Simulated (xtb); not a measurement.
# CH4AlNSe (SMILES [AlH2]/[N]=C\[SeH]): GFN0-xTB

Wanted: a geometry optimisation of CH4AlNSe. 

Program for the calculation: xtb 6.7.1 later snapshot.

4 further runs of the same task are left out: 4 set aside as unsound or not needed.

### 1 The molecule

CH4AlNSe: 8 atoms, total charge 0, spin state singlet. As SMILES, `[AlH2]/[N]=C\[SeH]`. All atoms were displaced at random from a relaxed shape. The run starts from this shape.

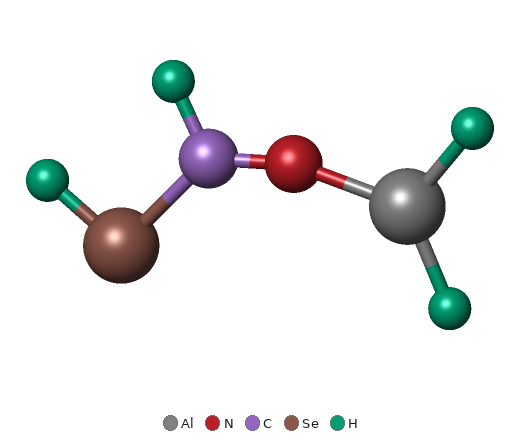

Viewed from a chosen angle; aluminium grey, nitrogen red, carbon purple, selenium brown, hydrogen teal.

### 2 A geometry optimisation at GFN0-xTB

Input file .CHRG:

```
0
```

Input file .UHF:

```
0
```

Input file mol.xyz:

```xyz
8
start
Al    -0.18664     1.97338    -0.36224
N     -0.14458     0.30537     0.26750
C      0.08535    -0.90265     0.42175
Se     0.46900    -2.32944    -0.75928
H     -0.04448     2.43350    -1.83910
H     -0.42996     3.10166     0.73704
H     -0.09655    -1.34730     1.50601
H      0.48536    -3.30595     0.21452
```

The run is started by

```bash
$ xtb mol.xyz --opt extreme --gfn 0 -P 1 > out.txt
```

What it wrote:

```text
* xtb version 6.7.1
[...]
          :  # basis functions                  36          :
[...]
          :  # electrons                        22          :
[...]
 Zeroth order Hamiltonian       ...        0 min,  0.000 sec ( 16.229%)
[...]
   *** GEOMETRY OPTIMIZATION CONVERGED AFTER 34 ITERATIONS ***
[...]
         ::                     SUMMARY                     ::
         :::::::::::::::::::::::::::::::::::::::::::::::::::::
         :: total energy             -11.913801878224 Eh    ::
         :: gradient norm              0.000037844865 Eh/a0 ::
         :: HOMO-LUMO gap              3.173884155559 eV    ::
         ::.................................................::
         :: H0 energy                -11.916311222894 Eh    ::
         :: repulsion energy           0.107372493391 Eh    ::
         :: electrostat energy        -0.091663235607 Eh    ::
         :: -> Gsolv                   0.000000000000 Eh    ::
         ::    -> Gsasa                0.000000000000 Eh    ::
         ::    -> Gshift               0.000000000000 Eh    ::
         :: dispersion energy         -0.001893743341 Eh    ::
         :: short-range corr.         -0.011306169774 Eh    ::
         :: add. restraining           0.000000000000 Eh    ::
         :: total charge               0.000000000000 e     ::
         :::::::::::::::::::::::::::::::::::::::::::::::::::::
[...]
        11        2.0000           -0.4112641             -11.1911 (HOMO)
        12                         -0.2946260              -8.0172 (LUMO)
[...]
     #   Z          covCN         q      C6AA      α(0)
     1  13          2.573     0.387   137.975    22.963
     2   7          1.745    -0.734    42.548     9.688
     3   6          2.826     0.411    21.224     7.525
     4  34          1.952    -0.242   235.728    26.825
     5   1          0.887     0.006     2.958     2.692
     6   1          0.887     0.007     2.957     2.691
     7   1          0.925     0.040     2.455     2.450
     8   1          0.924     0.127     1.561     1.954
[...]
     #   Z sym  total        # sym  WBO       # sym  WBO       # sym  WBO
 ---------------------------------------------------------------------------
     1  13      2.875 --     2      1.024     5      0.903     6      0.903
     2   7      2.875 --     3      1.664     1      1.024     4      0.163
     3   6      3.878 --     2      1.664     4      1.227     7      0.952
     4  34      2.400 --     3      1.227     8      0.976     2      0.163
     5   1      0.909 --     1      0.903
     6   1      0.909 --     1      0.903
     7   1      0.989 --     3      0.952
     8   1      0.983 --     4      0.976
 ---------------------------------------------------------------------------
[...]
          | TOTAL ENERGY              -11.913801878224 Eh   |
          | GRADIENT NORM               0.000037844865 Eh/α |
          | HOMO-LUMO GAP               3.173884155559 eV   |
           -------------------------------------------------
[...]
```

Standard error:

```text
normal termination of xtb
```

It took 0.083 s on 1 thread of Arm Neoverse V1, shared host.

The path in brief:

| step | energy from the first frame kept (eV) |
| --- | --- |
| 0 | 0.0000 |
| 2 | -0.0769 |
| 4 | -0.3464 |
| 6 | -0.3549 |
| 8 | -0.3569 |
| 10 | -0.3441 |
| 12 | -0.3672 |
| 14 | -0.3838 |
| 16 | -0.3976 |
| 18 | -0.4094 |
| 20 | -0.4180 |
| 22 | -0.4211 |
| 24 | -0.4225 |
| 26 | -0.4234 |
| 28 | -0.4236 |
| 30 | -0.4236 |
| 32 | -0.4236 |
| 33 | -0.4236 |

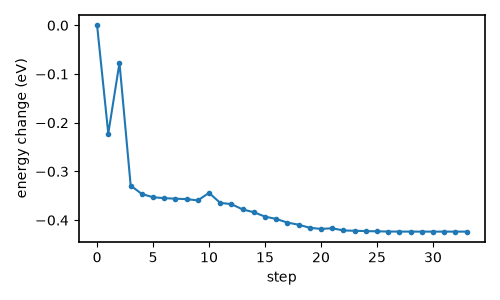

Energy along the run.

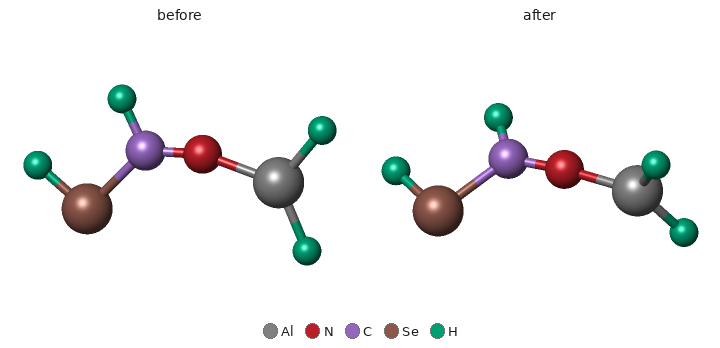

Before and after, at one scale.

After the run. Bond lengths: Al1–N2 1.740 Å, N2–C3 1.278 Å, C3–Se4 1.853 Å, Al1–H5 1.510 Å, Al1–H6 1.511 Å, C3–H7 1.087 Å, Se4–H8 1.451 Å. Angles: Al1–N2–C3 174.2°, N2–C3–Se4 123.9°, N2–Al1–H5 120.2°, N2–Al1–H6 120.2°, N2–C3–H7 121.7°, Se4–C3–H7 114.4°, C3–Se4–H8 92.7°, H5–Al1–H6 119.5°.

### 3 Outcome

At GFN0-xTB:

| quantity | value |
| --- | --- |
| total energy at the end | -11.91380 Eh |
| dipole moment | 4.71 D |
| HOMO energy | -11.19 eV |
| LUMO energy | -8.02 eV |
| HOMO–LUMO gap | 3.17 eV |
| dispersion energy | -4.97 kJ/mol |
| mean polarisability (D4 model) | 76.8 bohr³ |

What this shows: At the final geometry: Bond lengths: Al1–N2 1.740 Å, N2–C3 1.278 Å, C3–Se4 1.853 Å, Al1–H5 1.510 Å, Al1–H6 1.511 Å, C3–H7 1.087 Å, Se4–H8 1.451 Å. Angles: Al1–N2–C3 174.2°, N2–C3–Se4 123.9°, N2–Al1–H5 120.2°, N2–Al1–H6 120.2°, N2–C3–H7 121.7°, Se4–C3–H7 114.4°, C3–Se4–H8 92.7°, H5–Al1–H6 119.5°. The optimisation took 34 steps and changed the energy by -0.424 eV.
